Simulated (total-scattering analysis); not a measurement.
# S(Q) of liquid C

The sample is liquid C at 4200 K, 1000 atoms in a periodic box. The method: classical molecular dynamics, second-generation REBO (Brenner et al., J. Phys.: Condens. Matter 14, 783 (2002)). The density is 2.83 g/cm³, the mean pressure 12.5 GPa at fixed volume. All curves are averages over 3.0 ps. How it was made: 1000 atoms placed at random at 2.83 g/cm³, melted at 6000 K for 4 ps, cooled at 400 K/ps. Whether it lies above its melting point isn't tested.

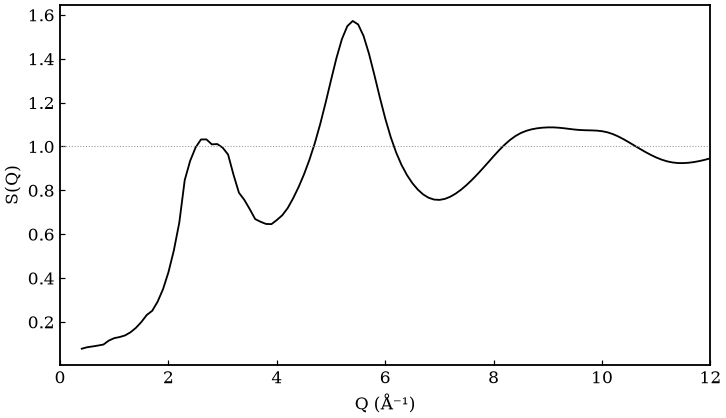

S(Q) has its highest peak at Q = 5.41 Å⁻¹, where it reaches about 1.6. With a single element every pair has the same weight, so X-rays and neutrons give the same S(Q). The nearest neighbours lie 1.46 Å apart. A smaller peak comes before it, at 2.7 Å⁻¹. Another peak follows at 9.0 Å⁻¹.

Unless a measurement is named, the values are calculated.

Run time: 5.1 min on 1 thread of Arm Neoverse V1, shared host (LAMMPS, dynamics of 67585 steps in all, C, 1000 atoms).
